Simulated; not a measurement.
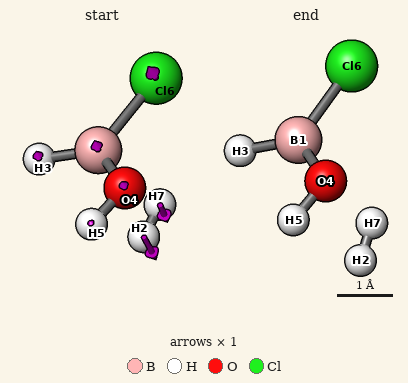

The structure of BH4OCl before (left) and after (right) a relaxation, at one scale. The purple arrows give the displacements, at their true length.

Style: ball-and-stick. Shown from a free direction.

The run was meant to prepare an end point of a later path (reaction) calculation, from a guessed geometry; whether the relaxed structure still is that end point isn't judged here.

Theory: RKS BHLYP-D4/6-31G*.

The input:
```yaml
crystal:
  periodic: [false, false, false]
  atoms:
    - { symbol: B, position_ang: [-0.197056, 0.496784, -0.32971] }
    - { symbol: H, position_ang: [-0.072045, -0.15565, 1.975778] }
    - { symbol: H, position_ang: [0.815921, -0.087775, -0.502731] }
    - { symbol: O, position_ang: [-1.407807, -0.034243, -0.493073] }
    - { symbol: H, position_ang: [-1.390049, -0.954065, -0.755898] }
    - { symbol: Cl, position_ang: [-0.107171, 2.256026, 0.137324] }
    - { symbol: H, position_ang: [0.051007, 0.533223, 2.05151] }
basis:
  gaussian: { orbitals: "6-31G*" }
hamiltonian:
  xc: { name: BHLYP }
  dispersion: d4
relax:
  f_tol: 0.03
  max_steps: 50
output:
  orbitals: {}
```

Command:
```bash
dft run input.yaml --threads 1 --pin off --max-ram 2048MiB --backend cpu --events-out ev --progress --plain --runs-dir out
```

### Describe what moved and what it gained.

After 9 accepted moves (10 points after the start) the energy has fallen by 0.207 eV. The largest force component goes from 1.4 to 0.03 eV/Å. The line search rejected the trial step at point 4 of the run, counted from 0. H2 moves most after the best rigid fit: 0.68 Å. Largest moves by element: H 0.68 Å, Cl 0.41 Å, B 0.28 Å, O 0.20 Å. Near-neighbour distances that change, for instance: B1–Cl6 1.822 → 1.759 Å, H2–H7 0.704 → 0.736 Å, B1–O4 1.332 → 1.336 Å. The run took 18 s on 1 thread of Arm Neoverse V2, on a shared host, peak memory 0.12 GiB.

Limits of the set-up: the start holds two separate molecules, 2.4 Å apart at their closest, whose relative position is a soft coordinate.
